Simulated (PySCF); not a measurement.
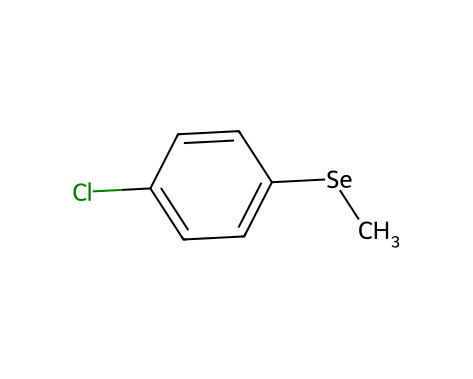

**Transcribe the drawing into SMILES.**

C[Se]c1ccc(Cl)cc1

**What is the molecular formula?**

C7H7ClSe.

**An optimisation with GFN2-xTB gave a structure of which point group?**

Cs. Other conformers may differ.

The parts below concern this one geometry. Atoms keep their numbers from picture to picture. The computed structure is the end point of a GFN2-xTB optimisation. No frequency run is at hand to confirm it as a minimum.

Geometry

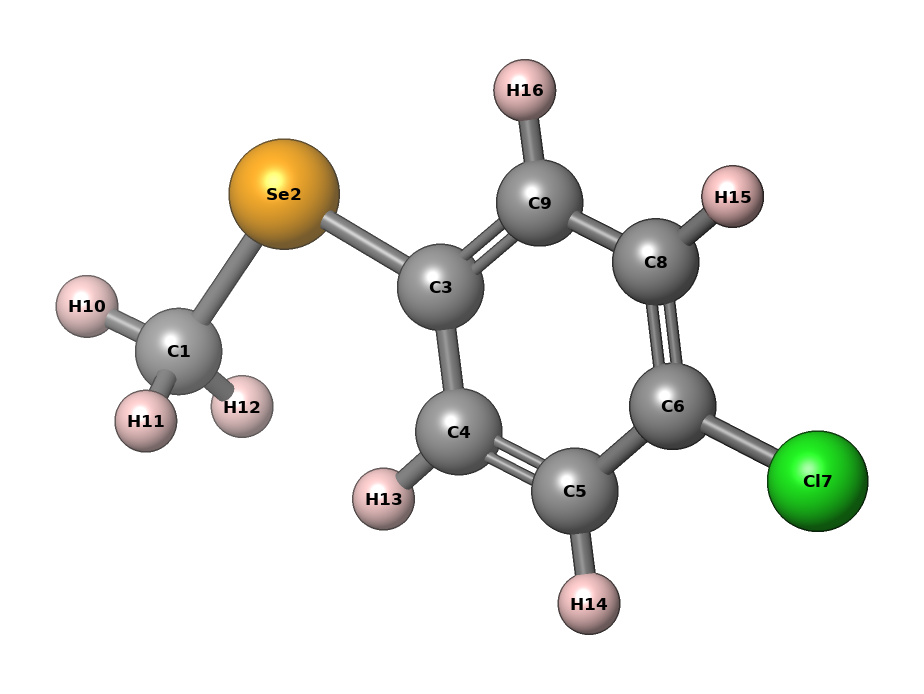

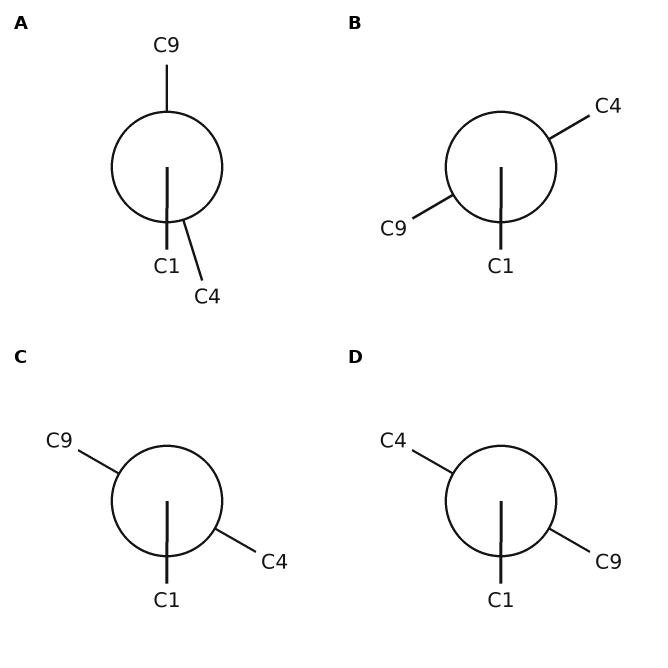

Depth is shown by fading: the farther an atom, the more it takes the colour of the background. Bonds that would overlap in a projection are set slightly apart. No frequency run is at hand to confirm it as a minimum.

**Which Newman projection shows the view along Se2–C3, with Se2 in front?**

A. The torsion angle C1–Se2–C3–C4 is 0°, synperiplanar (eclipsed).

Charges

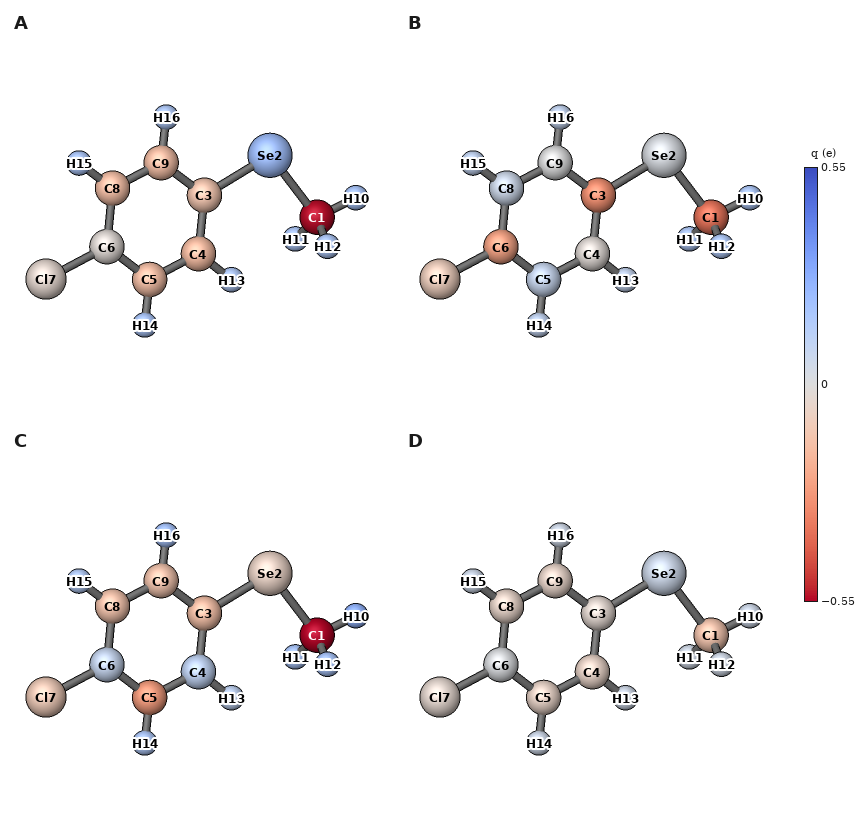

Atomic charges of one calculation by 4 schemes, on one colour scale. No frequency run is at hand to confirm it as a minimum. Method: PBE0/pcSseg-1 (PySCF 2.14.0).

**The schemes are ESP-fitted, Hirshfeld, IAO, Mulliken. Which panel shows which?**

A IAO, B Mulliken, C ESP-fitted, D Hirshfeld.

List the charges (e), one line for each set of equivalent atoms.

```csv
atom,IAO,Mulliken,ESP-fitted,Hirshfeld
C1,−0.54,−0.37,−0.55,−0.13
Se2,0.21,0.02,−0.06,0.06
C3,−0.13,−0.30,−0.15,−0.03
C4,−0.16,−0.02,0.10,−0.06
C5,−0.15,0.08,−0.26,−0.06
C6,−0.02,−0.24,0.08,0.01
Cl7,−0.04,−0.09,−0.10,−0.04
C8,−0.15,0.06,−0.14,−0.05
C9,−0.15,0.00,−0.13,−0.06
H10,0.17,0.16,0.25,0.06
"H11, H12",0.16,0.16,0.18,0.05
H13,0.15,0.09,0.11,0.05
H14,0.17,0.09,0.16,0.05
H15,0.17,0.10,0.14,0.05
H16,0.16,0.09,0.19,0.05
```

Electronic properties

No frequency run is at hand to confirm it as a minimum. Properties computed with PBE0/pcSseg-1, gas phase (PySCF 2.14.0).

**Give the dipole moment at this level.**

2.22 D.

**Give the HOMO–LUMO gap at this level.**

5.40 eV.

**Estimate the HOMO energy (Kohn–Sham orbital).**

−6.05 eV.

NMR shielding

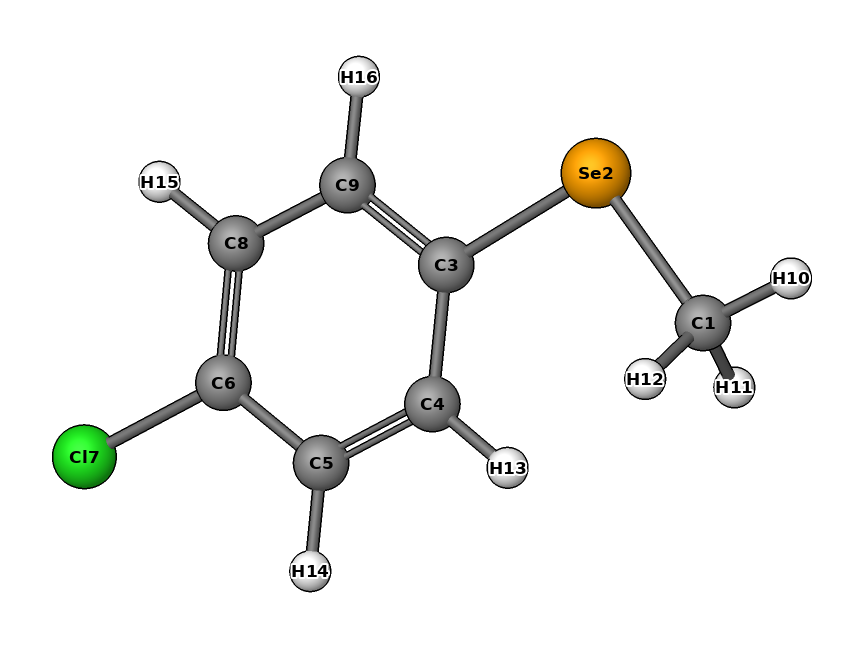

The questions are on isotropic NMR shieldings of the H atoms. No frequency run is at hand to confirm it as a minimum. Method: GIAO PBE0/pcSseg-1 NMR shielding, non-relativistic, gas phase (PySCF 2.14.0).

**Which H atom is the most shielded (lowest chemical shift)?**

H10 (29.72 ppm).

**Which H atom is the least shielded (highest chemical shift)?**

H14 (24.18 ppm).

**How wide is the range of H shifts?**

5.54 ppm.

Give the isotropic NMR shieldings of the H atoms atom by atom.

```
atom  σ (ppm)
 H10    29.72
 H11    29.28
 H12    29.29
 H13    24.65
 H14    24.18
 H15    24.24
 H16    24.29
```

Mulliken values depend strongly on the basis set and can even reverse the polarity of a bond. The geometry is semi-empirical. Around Se such bond lengths and angles can be off by a tenth of an ångström or more and by several degrees, and values that hang on the shape move with them.

Cost: the PBE0/pcSseg-1 NMR shielding run behind this (16 atoms in its input) took 49 s of wall time on one thread (processor not recorded).
